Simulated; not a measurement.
# What GaN (model cell, started as NiAs type) distorts into, part 2 of 3

Aim: this structure of GaN (model cell, started as NiAs type) is to be tested for unstable modes, and one is followed downhill.

DFT PBEsol, scalar-relativistic, plane waves, PAW; PAW set soft_1.

So far, highest frequency on the path or at a solved wavevector (cm⁻¹): step 2 (the dispersion) 630. Also lowest frequency on the path (cm⁻¹): step 2 -19.7.

The structure was built from a prototype and need not be the compound's stable phase.

## (6) Relaxing from the distorted cell

Starting from the lowest point found, all atoms and the cell are let go, so that strain and other modes of the same symmetry can join in.

The input, input.yaml:

```yaml
crystal:
  lattice:
    - [2.9690603486, 0.0, 0.0]
    - [-1.4845301743, 2.5712816873, 0.0]
    - [0.0, 0.0, 5.0411260807]
  atoms:
    - { symbol: Ga, position: [0.0228294091, 0.0297210538, 0.0] }
    - { symbol: Ga, position: [-0.0228294091, -0.0297210538, 0.5] }
    - { symbol: "N", position: [0.3333333333, 0.6666666667, 0.25] }
    - { symbol: "N", position: [0.6666666667, 0.3333333333, 0.75] }
kpoints:
  mp_grid: { grid: [12, 12, 8] }
hamiltonian:
  xc: pbesol
  pseudopotentials: { kind: paw, paw: { folder: soft_1 }, xc_functional: pbe }
scf:
  occupations: { method: fixed }
output:
  forces: true
  stress: true
  eigenvalues: true
relax:
  adjacent_minimum: "off"
  f_tol: 0.002
  max_steps: 120
  cell: { stress_tol: 0.03 }
```

Command:

```
dft run input.yaml --threads 4 --pin off --max-ram 10240MiB --backend cpu --events-out ev --progress --plain --runs-dir out
```

Numbers of over 12 decimals in the logs are rounded to 6 here.

The program printed:

```text
[...]
Crystal: 4 atoms, lattice volume = 38.485 Å³
Basis set: ecut = 420 eV, 737 PW (Γ), exchange–correlation on 40×40×72 points (8 copies of the dense FFT grid, shifted against one another)
Bands: 22, of which v1, the nominal top of the filled ones, is band 18 counted from 1 (17 counted from 0)
Symmetry: 2 space group operations
[...]
k-points: 370 of 1152 (time reversal used)
[...]
SCF iter   1: F=—  HF=-8244.206191 eV  |F-HF|=—  |Δ(HF+E_count)|=         —  Δρ=1.07e-1  dr2=2.86e0  ethr=3.10e-3  ⟨swp⟩=4.0  Hψ=28576  notcnv=0  defer=152
[...]
SCF iter   8: F=-8243.435735 eV  HF=-8243.435735 eV  |F-HF|=1.82e-11  |Δ(HF+E_count)|=   8.79e-9  Δρ=7.53e-7  dr2=1.01e-10  ethr=1.53e-10  ⟨swp⟩=2.0  Hψ=28393  notcnv=0
SCF 1 converged in 8 iterations: F = -8243.435735 eV  dr2 = 1.01e-10
[...]
relax step   1: F+E_penalty+E_count = -8243.43573518 eV  Δ(F+E_penalty+E_count) = +0.000e0 eV  max|allowed force component| = 4.956e-2 eV/Å  Δτ_max = 0.0000 Å  P = +0.495 GPa  Ω = 38.485 Å³  (8 SCF iters, dr2 threshold 1.00e-7 eV, accepted)
Crystal: 4 atoms, lattice volume = 38.552 Å³
[...]
iter 1 solved again at ethr=1.74e-7 eV; its pass at ethr=3.10e-3 eV (dr2=6.28e-5 eV) is discarded
[...]
SCF iter   4: F=-8243.436031 eV  HF=-8243.436031 eV  |F-HF|=1.35e-7  |Δ(HF+E_count)|=   1.63e-7  Δρ=3.65e-5  dr2=2.00e-7  ethr=1.11e-9  ⟨swp⟩=6.2  Hψ=38338  notcnv=0
SCF 2 converged in 4 iterations: F = -8243.436031 eV  dr2 = 2.00e-7
[...]
relax step   2: F+E_penalty+E_count = -8243.43603098 eV  Δ(F+E_penalty+E_count) = -2.958e-4 eV  max|allowed force component| = 4.379e-2 eV/Å  Δτ_max = 0.0013 Å  P = +0.160 GPa  Ω = 38.552 Å³  energy of the carried Pulay correction = -1.376e-4 eV  (4 SCF iters, dr2 threshold 4.00e-7 eV, accepted)
Crystal: 4 atoms, lattice volume = 38.584 Å³
Basis set: ecut = 420 eV, 741 PW (Γ), exchange–correlation on 40×40×72 points (8 copies of the dense FFT grid, shifted against one another)
[...]
SCF iter   4: F=-8243.436380 eV  HF=-8243.436380 eV  |F-HF|=3.12e-8  |Δ(HF+E_count)|=   7.04e-7  Δρ=1.83e-5  dr2=6.70e-8  ethr=1.11e-9  ⟨swp⟩=5.2  Hψ=40073  notcnv=0
SCF 3 converged in 4 iterations: F = -8243.436380 eV  dr2 = 6.70e-8
relax step   3: F+E_penalty+E_count = -8243.43637981 eV  Δ(F+E_penalty+E_count) = -3.488e-4 eV  max|allowed force component| = 2.676e-2 eV/Å  Δτ_max = 0.0032 Å  P = -0.013 GPa  Ω = 38.584 Å³  energy of the carried Pulay correction = -2.030e-4 eV  (4 SCF iters, dr2 threshold 4.00e-7 eV, accepted)
[... from here on, the SCF cycles and remarks between the steps are left out ...]
relax step   4: F+E_penalty+E_count = -8243.44059183 eV  Δ(F+E_penalty+E_count) = -4.212e-3 eV  max|allowed force component| = 8.106e-2 eV/Å  Δτ_max = 0.0365 Å  P = +0.136 GPa  Ω = 38.664 Å³  energy of the carried Pulay correction = -3.666e-4 eV  (6 SCF iters, dr2 threshold 3.44e-7 eV, accepted)
relax step   5: F+E_penalty+E_count = -8243.46619107 eV  Δ(F+E_penalty+E_count) = -2.560e-2 eV  max|allowed force component| = 2.901e-1 eV/Å  Δτ_max = 0.0589 Å  P = +0.147 GPa  Ω = 38.964 Å³  energy of the carried Pulay correction = -9.799e-4 eV  (7 SCF iters, dr2 threshold 4.00e-7 eV, accepted)
relax step   6: F+E_penalty+E_count = -8243.74176374 eV  Δ(F+E_penalty+E_count) = -2.756e-1 eV  max|allowed force component| = 7.569e-1 eV/Å  Δτ_max = 0.1713 Å  P = +1.453 GPa  Ω = 39.847 Å³  energy of the carried Pulay correction = -2.758e-3 eV  (7 SCF iters, dr2 threshold 4.00e-7 eV, accepted)
relax step   7: F+E_penalty+E_count = -8244.00049802 eV  Δ(F+E_penalty+E_count) = -2.587e-1 eV  max|allowed force component| = 5.026e-1 eV/Å  Δτ_max = 0.1958 Å  P = +1.163 GPa  Ω = 40.794 Å³  energy of the carried Pulay correction = -4.622e-3 eV  (7 SCF iters, dr2 threshold 4.00e-7 eV, accepted)
relax step   8: F+E_penalty+E_count = -8244.10462221 eV  Δ(F+E_penalty+E_count) = -1.041e-1 eV  max|allowed force component| = 5.229e-1 eV/Å  Δτ_max = 0.1193 Å  P = +0.146 GPa  Ω = 41.698 Å³  energy of the carried Pulay correction = -6.360e-3 eV  (7 SCF iters, dr2 threshold 4.00e-7 eV, accepted)
relax step   9: F+E_penalty+E_count = -8244.32028110 eV  Δ(F+E_penalty+E_count) = -2.157e-1 eV  max|allowed force component| = 1.280e0 eV/Å  Δτ_max = 0.0978 Å  P = +1.059 GPa  Ω = 42.552 Å³  energy of the carried Pulay correction = -7.967e-3 eV  (8 SCF iters, dr2 threshold 4.00e-7 eV, accepted)
relax step  10: F+E_penalty+E_count = -8244.61726234 eV  Δ(F+E_penalty+E_count) = -2.970e-1 eV  max|allowed force component| = 1.219e0 eV/Å  Δτ_max = 0.1032 Å  P = -0.413 GPa  Ω = 43.323 Å³  energy of the carried Pulay correction = -9.389e-3 eV  (7 SCF iters, dr2 threshold 4.00e-7 eV, accepted)
relax step  11: F+E_penalty+E_count = -8244.90819356 eV  Δ(F+E_penalty+E_count) = -2.909e-1 eV  max|allowed force component| = 4.936e-1 eV/Å  Δτ_max = 0.1612 Å  P = +0.803 GPa  Ω = 43.189 Å³  energy of the carried Pulay correction = -9.143e-3 eV  (7 SCF iters, dr2 threshold 4.00e-7 eV, accepted)
relax step  12: F+E_penalty+E_count = -8244.97434381 eV  Δ(F+E_penalty+E_count) = -6.615e-2 eV  max|allowed force component| = 4.649e-3 eV/Å  Δτ_max = 0.0711 Å  P = -0.832 GPa  Ω = 43.451 Å³  energy of the carried Pulay correction = -9.622e-3 eV  (7 SCF iters, dr2 threshold 4.00e-7 eV, accepted)
relax step  13: F+E_penalty+E_count = -8244.97607392 eV  Δ(F+E_penalty+E_count) = -1.730e-3 eV  max|allowed force component| = 4.002e-4 eV/Å  Δτ_max = 0.0012 Å  P = -0.071 GPa  Ω = 43.341 Å³  energy of the carried Pulay correction = -9.421e-3 eV  (5 SCF iters, dr2 threshold 4.00e-7 eV, accepted)
relax step  14: F+E_penalty+E_count = -8244.97610165 eV  Δ(F+E_penalty+E_count) = -2.773e-5 eV  max|allowed force component| = 1.482e-4 eV/Å  Δτ_max = 0.0001 Å  P = +0.001 GPa  Ω = 43.328 Å³  energy of the carried Pulay correction = -9.397e-3 eV  (4 SCF iters, dr2 threshold 2.55e-8 eV, accepted)
relax step  15: F+E_penalty+E_count = -8245.26323593 eV  Δ(F+E_penalty+E_count) = -2.871e-1 eV  max|allowed force component| = 1.507e-4 eV/Å  Δτ_max = 0.0000 Å  P = +6.266 GPa  Ω = 43.328 Å³  stress off target by 1.66e1 GPa  SCF on the basis re-selected at this cell (its energy is not comparable with the rows above)  (10 SCF iters)
relax step  16: F+E_penalty+E_count = -8245.41269152 eV  Δ(F+E_penalty+E_count) = -1.495e-1 eV  max|allowed force component| = 1.818e-3 eV/Å  Δτ_max = 0.0001 Å  P = +5.067 GPa  Ω = 43.883 Å³  energy of the carried Pulay correction = -1.202e-3 eV  (6 SCF iters, dr2 threshold 4.00e-7 eV, accepted)
relax step  17: F+E_penalty+E_count = -8245.52776703 eV  Δ(F+E_penalty+E_count) = -1.151e-1 eV  max|allowed force component| = 4.572e-3 eV/Å  Δτ_max = 0.0006 Å  P = +2.360 GPa  Ω = 44.656 Å³  energy of the carried Pulay correction = -2.793e-3 eV  (6 SCF iters, dr2 threshold 4.00e-7 eV, accepted)
relax step  18: F+E_penalty+E_count = -8245.60471665 eV  Δ(F+E_penalty+E_count) = -7.695e-2 eV  max|allowed force component| = 1.001e-2 eV/Å  Δτ_max = 0.0017 Å  P = +1.386 GPa  Ω = 44.979 Å³  energy of the carried Pulay correction = -3.543e-3 eV  (6 SCF iters, dr2 threshold 4.00e-7 eV, accepted)
relax step  19: F+E_penalty+E_count = -8245.63471284 eV  Δ(F+E_penalty+E_count) = -3.000e-2 eV  max|allowed force component| = 1.054e-3 eV/Å  Δτ_max = 0.0010 Å  P = -0.116 GPa  Ω = 45.302 Å³  energy of the carried Pulay correction = -4.294e-3 eV  (6 SCF iters, dr2 threshold 4.00e-7 eV, accepted)
relax step  20: F+E_penalty+E_count = -8245.63481517 eV  Δ(F+E_penalty+E_count) = -1.023e-4 eV  max|allowed force component| = 1.285e-4 eV/Å  Δτ_max = 0.0001 Å  P = -0.028 GPa  Ω = 45.279 Å³  energy of the carried Pulay correction = -4.258e-3 eV  (4 SCF iters, dr2 threshold 1.25e-7 eV, accepted)
relax step  21: F+E_penalty+E_count = -8245.63482779 eV  Δ(F+E_penalty+E_count) = -1.262e-5 eV  max|allowed force component| = 4.913e-5 eV/Å  Δτ_max = 0.0000 Å  P = +0.000 GPa  Ω = 45.273 Å³  energy of the carried Pulay correction = -4.246e-3 eV  (4 SCF iters, dr2 threshold 3.52e-9 eV, accepted)
relax step  22: F+E_penalty+E_count = -8245.67121396 eV  Δ(F+E_penalty+E_count) = -3.639e-2 eV  max|allowed force component| = 4.831e-5 eV/Å  Δτ_max = 0.0000 Å  P = +0.968 GPa  Ω = 45.273 Å³  stress off target by 2.58e0 GPa  SCF on the basis re-selected at this cell (its energy is not comparable with the rows above)  (8 SCF iters)
relax step  23: F+E_penalty+E_count = -8245.67600462 eV  Δ(F+E_penalty+E_count) = -4.791e-3 eV  max|allowed force component| = 1.608e-4 eV/Å  Δτ_max = 0.0000 Å  P = +0.292 GPa  Ω = 45.440 Å³  energy of the carried Pulay correction = -3.227e-4 eV  (5 SCF iters, dr2 threshold 4.00e-7 eV, accepted)
relax step  24: F+E_penalty+E_count = -8245.67613336 eV  Δ(F+E_penalty+E_count) = -1.287e-4 eV  max|allowed force component| = 6.140e-5 eV/Å  Δτ_max = 0.0000 Å  P = +0.005 GPa  Ω = 45.509 Å³  energy of the carried Pulay correction = -4.583e-4 eV  (5 SCF iters, dr2 threshold 4.00e-7 eV, accepted)
relax step  25: F+E_penalty+E_count = -8245.67613217 eV  Δ(F+E_penalty+E_count) = +1.196e-6 eV  max|allowed force component| = 1.106e-5 eV/Å  Δτ_max = 0.0000 Å  P = +0.000 GPa  Ω = 45.510 Å³  energy of the carried Pulay correction = -4.606e-4 eV  (4 SCF iters, dr2 threshold 2.35e-9 eV, accepted)
relax step  26: F+E_penalty+E_count = -8245.67671708 eV  Δ(F+E_penalty+E_count) = -5.849e-4 eV  max|allowed force component| = 1.067e-5 eV/Å  Δτ_max = 0.0000 Å  P = +0.005 GPa  Ω = 45.510 Å³  stress off target by 5.50e-2 GPa  SCF on the basis re-selected at this cell (its energy is not comparable with the rows above)  (6 SCF iters)
relax step  27: F+E_penalty+E_count = -8245.67671918 eV  Δ(F+E_penalty+E_count) = -2.100e-6 eV  max|allowed force component| = 2.474e-5 eV/Å  Δτ_max = 0.0000 Å  P = +0.001 GPa  Ω = 45.511 Å³  energy of the carried Pulay correction = -2.065e-6 eV  (4 SCF iters, dr2 threshold 7.57e-9 eV, accepted)
[...]
SCF iter   1: F=—  HF=-8245.676702 eV  |F-HF|=—  |Δ(HF+E_count)|=         —  Δρ=1.78e-6  dr2=3.58e-10  ethr=2.22e-8  ⟨swp⟩=3.0  Hψ=53325  notcnv=0  defer=584
eigensolver tolerance schedule: the retry pair's looser diagonalisation over-reported the residual by 22364.98 of it (diagonalisation noise at 0.19 of the residual, at the tolerance the schedule requests for it); recorded, not acted on — ethr = c·dr2/N_el stays at c = 1.0e-1
SCF iter   2: F=—  HF=-8245.676719 eV  |F-HF|=—  |Δ(HF+E_count)|=   1.72e-5  Δρ=9.14e-7  dr2=9.94e-11  ethr=1.00e-12  ⟨swp⟩=2.7  Hψ=15301  notcnv=0  defer=53
[...]
SCF iter   4: F=-8245.676719 eV  HF=-8245.676719 eV  |F-HF|=3.64e-12  |Δ(HF+E_count)|=  9.09e-12  Δρ=7.78e-8  dr2=7.74e-13  ethr=1.00e-12  ⟨swp⟩=5.4  Hψ=43596  notcnv=0
SCF 28 converged in 4 iterations: F = -8245.676719 eV  dr2 = 7.74e-13
relax step  28: F+E_penalty+E_count = -8245.67671933 eV  Δ(F+E_penalty+E_count) = -1.505e-7 eV  max|allowed force component| = 2.483e-5 eV/Å  Δτ_max = 0.0000 Å  P = +0.001 GPa  Ω = 45.511 Å³  stress off target by 3.04e-3 GPa  SCF on the basis re-selected at this cell (its energy is not comparable with the rows above)  (4 SCF iters)
[...]
SCF converged after 4 iterations
Free energy (F): -8245.676719 eV
[...]
Internal energy: -8245.676719 eV  (E = F + TS)
E sigma→0 (E₀):  -8245.676719 eV
Fermi energy:    9.585730 eV
[...]
--- Forces (eV/Å), atoms counted from 1 ---
  atom   1  Ga     0.00000469     0.00000322     0.00002484
  atom   2  Ga    -0.00000469    -0.00000322     0.00002484
  atom   3  N     -0.00000324     0.00000798    -0.00002483
  atom   4  N      0.00000324    -0.00000798    -0.00002483
  max |Σ_I F_I| component: 3.03e-9 eV/Å
--- Stress (GPa, compression-positive) ---
        0.000569       0.001569       0.000000
        0.001569       0.002044       0.000000
        0.000000       0.000000      -0.000358
  P = ⅓ Tr σ = 0.0008 GPa (0.008 kbar)
--- Band table (eV; the first three rows and the last of 370) ---
  k-point 0: bands = [... 14 lower, 6.8342, 9.5856, 9.5856, 9.5857, 11.2897, 12.8085, 16.1780, 19.8306]
  k-point 1: bands = [... 14 lower, 6.9219, 9.0391, 9.4551, 9.4552, 11.8534, 12.9574, 16.2369, 19.4649]
  k-point 2: bands = [... 14 lower, 7.1768, 8.0946, 9.0991, 9.0992, 12.8100, 13.3678, 16.3890, 18.6167]
  k-point 369: bands = [... 14 lower, 5.8169, 5.8169, 5.8643, 5.8643, 15.7110, 15.7110, 17.9959, 17.9959]
--- Relaxed structure (24 steps of the walk, 24 accepted, 4 SCFs on fresh bases) ---
  F+E_penalty+E_count = -8245.67671933 eV   max|allowed force component| = 2.483e-5 eV/Å   (the final SCF, on the basis selected at the relaxed cell)
  cell:  # Å, volume = 45.5109 Å³
    - [3.072397, 0.823200, 0.0]
    - [-0.823286, 3.072374, 0.0]
    - [0.0, 0.0, 4.498333]
  atoms:
    - { symbol: Ga, position: [0.250000, 0.250000, -2.0964719080530768e-7] }
    - { symbol: Ga, position: [-0.250000, -0.250000, 0.500000] }
    - { symbol: N, position: [0.250000, 0.750000, 0.250000] }
    - { symbol: N, position: [0.750000, 0.250000, 0.750000] }
```

Wall time 3.4 min (4 threads of AMD EPYC 7R13 (Zen 3), shared host); peak memory 0.74 GiB.

Step by step (22 of 28):

```csv
step,energy less that of the first step (eV),largest force component (eV/Å),pressure (GPa),volume (Å³)
1,0.0000,0.0496,0.50,38.49
2,-0.0003,0.0438,0.16,38.55
4,-0.0049,0.0811,0.14,38.66
5,-0.0305,0.2901,0.15,38.96
6,-0.3060,0.7569,1.45,39.85
7,-0.5648,0.5026,1.16,40.79
9,-0.8845,1.2796,1.06,42.55
10,-1.1815,1.2189,-0.41,43.32
11,-1.4725,0.4936,0.80,43.19
13,-1.5403,0.0004,-0.07,43.34
14,-1.5404,0.0001,0.00,43.33
15*,-1.8275,0.0002,6.27,43.33
16,-1.9770,0.0018,5.07,43.88
18,-2.1690,0.0100,1.39,44.98
19,-2.1990,0.0011,-0.12,45.30
20,-2.1991,0.0001,-0.03,45.28
22*,-2.2355,0.0000,0.97,45.27
23,-2.2403,0.0002,0.29,45.44
24,-2.2404,0.0001,0.01,45.51
25,-2.2404,0.0000,0.00,45.51
27,-2.2410,0.0000,0.00,45.51
28*,-2.2410,0.0000,0.00,45.51
```

Relaxation steps marked * repeat the geometry before them on a plane-wave basis chosen anew for their cell, so energy and pressure can jump there. Other such steps can lie between the rows shown.

The run keeps the 2 symmetry operations that it works with, so distortions that break them were not tested.

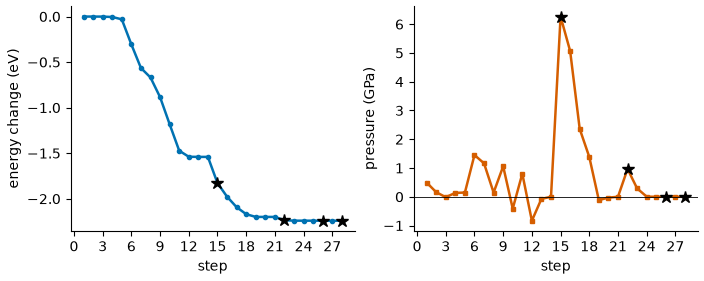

Energy and pressure along the relaxation. Stars mark steps on a basis chosen anew.

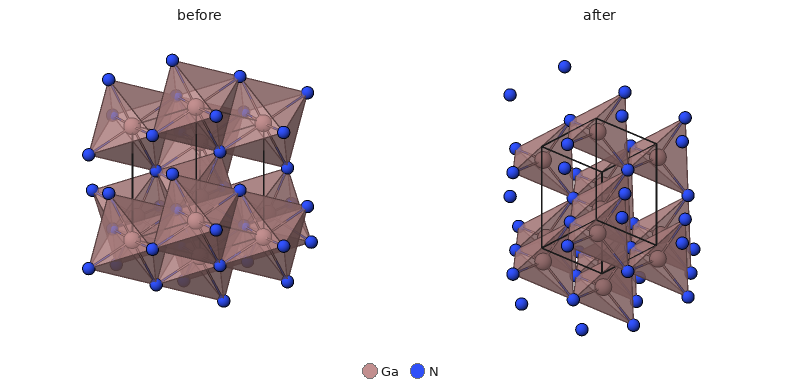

The structure before and after the relaxation, drawn at the same scale. Bonds to atoms that aren't drawn are left out.

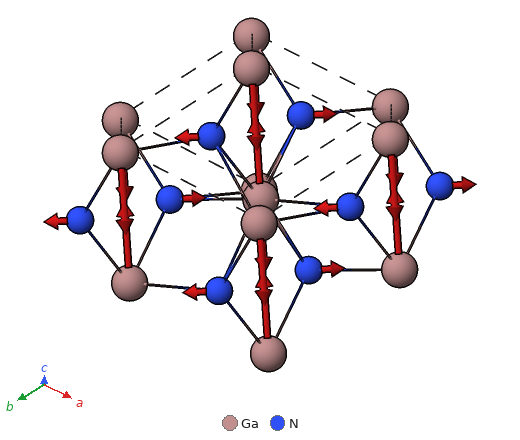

Displacements in the relaxation, exaggerated, measured against the changing cell; the longest in the cell stands for 1.01 Å. 2×2×1 cells are drawn. Some periodic images of atoms are drawn too.

```csv
cell as run,before,after,change
a (Å),2.969,3.181,+7.1 %
b (Å),2.969,3.181,+7.1 %
c (Å),5.041,4.498,-10.8 %
γ (°),120.00,90.00,-25.0 %
volume (Å³/atom),9.62,11.38,+18.3 %
```

The atoms that moved most (Å, as changes of fractional coordinates times the final cell):

```csv
atom,dx,dy,dz,length
Ga2,-0.517,-0.864,0.000,1.006
Ga1,0.517,0.864,0.000,1.006
N4,0.325,-0.187,0.000,0.375
N3,-0.325,0.187,0.000,0.375
```

The relaxed structure:

```
Ga N
1.0
     3.07240    0.82320    0.00000
    -0.82329    3.07237    0.00000
     0.00000    0.00000    4.49833
Ga N
2 2
Direct
  0.25000 0.25000 0.00000
  0.75000 0.75000 0.50000
  0.25000 0.75000 0.25000
  0.75000 0.25000 0.75000
```

This step gave:

```yaml
pressure: 7.52e-4 GPa
gap_on_the_k_mesh: 1.704 eV
volume_per_atom: 11.38 Å³
```

The distorted start has space group P2_1; the relaxation ends in F-43m.

## (7) The new phase in its own primitive cell

The relaxed structure is symmetrised, reduced to its primitive cell and relaxed tightly, as its phonons need.

System of this step: GaN (model cell, started as NiAs type). It takes space group F-43m (No. 216, cubic). Conventional cell: a = 4.498 Å, b = 4.498 Å, c = 4.498 Å, α = 90.00°, β = 90.00°, γ = 90.00°. Ga has 4 N at 1.95 Å nearest. N has 4 Ga at 1.95 Å nearest. Farther neighbours and most contacts between anions are not listed.

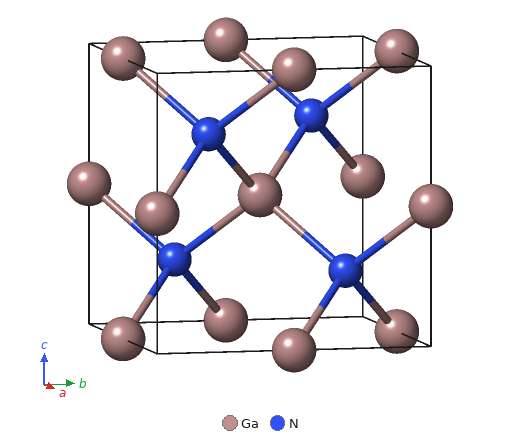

The cell of this step (gallium pink, nitrogen blue). Some periodic images of atoms are drawn too.

input.yaml, the sections that differ from step 6:

```yaml
crystal:
  lattice:
    - [0.0, 2.2491503581, 2.2491503581]
    - [2.2491503581, 0.0, 2.2491503581]
    - [2.2491503581, 2.2491503581, 0.0]
  atoms:
    - { symbol: Ga, position: [0.5, 0.5, 0.5] }
    - { symbol: "N", position: [0.75, 0.75, 0.75] }
kpoints:
  mp_grid: { grid: [12, 12, 12] }
relax:
  adjacent_minimum: "off"
  f_tol: 0.001
  max_steps: 60
  cell: { stress_tol: 0.01 }
# hamiltonian, scf, output: as in step 6
```

The program printed:

```text
[...]
Crystal: 2 atoms, lattice volume = 22.755 Å³
Basis set: ecut = 420 eV, 459 PW (Γ), exchange–correlation on 48×48×48 points (8 copies of the dense FFT grid, shifted against one another)
Bands: 13, of which v1, the nominal top of the filled ones, is band 9 counted from 1 (8 counted from 0)
Symmetry: 24 space group operations
[...]
k-points: 72 of 1728 (time reversal used)
[...]
k-point 71: bands = [... 5 lower, -1.5555, 3.8221, 5.8170, 5.8643, 15.7111, 17.9960, 19.8006, 20.5429]
--- Relaxed structure (1 steps of the walk, 1 accepted, 1 SCFs on fresh bases) ---
[...]
cell:  # Å, volume = 22.7555 Å³
    - [0.0, 2.2491503581, 2.2491503581]
    - [2.2491503581, 0.0, 2.2491503581]
    - [2.2491503581, 2.2491503581, 0.0]
  atoms:
    - { symbol: Ga, position: [0.500000, 0.500000, 0.500000] }
    - { symbol: N, position: [0.75, 0.75, 0.75] }
[key lines of the parts left out:]
SCF converged after 6 iterations
Free energy (F): -4122.838341 eV
Fermi energy:    9.585667 eV
P = ⅓ Tr σ = -0.0001 GPa (-0.001 kbar)
```

Wall time 1.4 s (4 threads); peak memory 0.38 GiB; 4.3 s of CPU time.

Little changed from the start: no atom moved by 0.005 Å and no cell edge by 0.1 %.

This step gave:

```
pressure           : -5.14e-5 GPa
direct gap on mesh : 1.704 eV
```

The forces vanish by symmetry and the pressure is 0.000 GPa, within the tolerances set. The cell now holds 11.38 Å³/atom.

(Continued in part 3 of 3.)

[Logs are printed without paths, hosts, clocks, repeated set-up lines and the standing remarks that a program may print on its own settings, such as how far it seeks lower states.]

[Hosts, paths, dates, database ids (printed as entryN), source tags and the programs' standing remarks are cut or masked in the printed files.]
